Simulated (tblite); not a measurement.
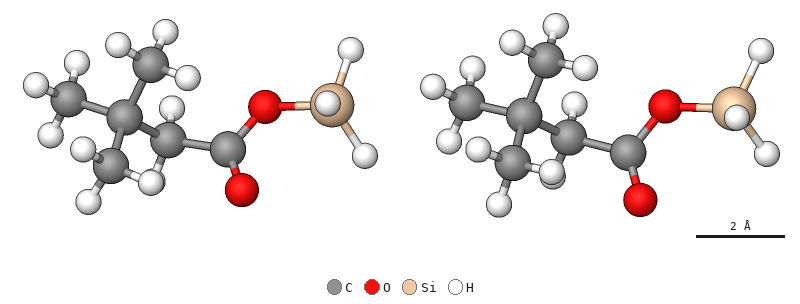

Two geometries of C6H14O2Si, drawn at one scale. One is the start of a relaxation, the other its converged end. The picture is a ball-and-stick view, seen face on.

The calculation used GFN2-xTB geometry optimisation, gas phase (tblite). 

Which one is relaxed?

The left one is the relaxed one. The atom that moves furthest after the best rigid fit is an H atom (0.39 Å). Largest moves by element: H 0.39 Å, O 0.33 Å, C 0.15 Å, Si 0.09 Å. Among the contacts that change: C–O 1.365 → 1.328 Å, H–Si 1.490 → 1.456 Å, C–H 1.107 → 1.088 Å, C–O 1.222 → 1.204 Å. Among the angles between lasting bonds that change: O–Si–H 108.0° → 97.8°, H–Si–H 107.3° → 113.4°, H–Si–H 108.3° → 114.3°. Over 114 geometry steps the energy falls by 0.244 eV. Cost: 0.77 s on 1 thread of Arm Neoverse V2, with other jobs on the host.
